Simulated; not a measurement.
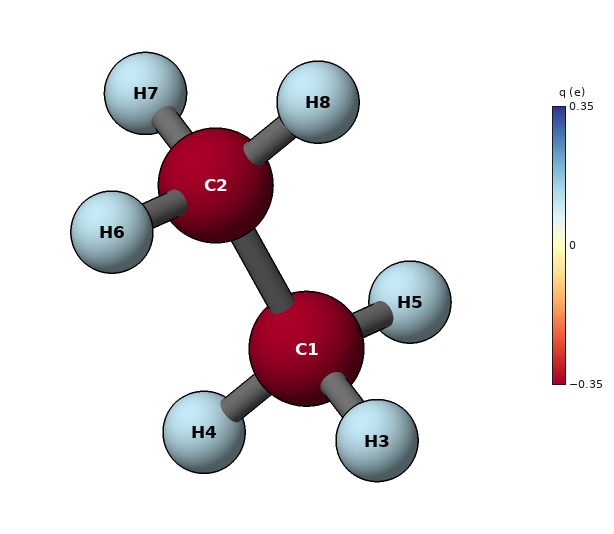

Atoms are coloured by their Mulliken charges. The geometry was computed by an optimisation with PBE0-D4/def2-TZVP. Level of theory: RKS PBE0-D4/def2-TZVP.

List the Mulliken charges.

```
atom  value (e)
  C1      −0.35
  C2      −0.35
  H3       0.12
  H4       0.12
  H5       0.12
  H6       0.12
  H7       0.12
  H8       0.12
```

Mulliken values depend strongly on the basis set and can even reverse the polarity of a bond.

Time and hardware: a run of the PBE0-D4/def2-TZVP relaxation behind this (8 atoms in its input) took 1.2 s of wall time on 8 threads of Intel Xeon 6975P-C. The host was shared, so the time is rough. The program was a development build.
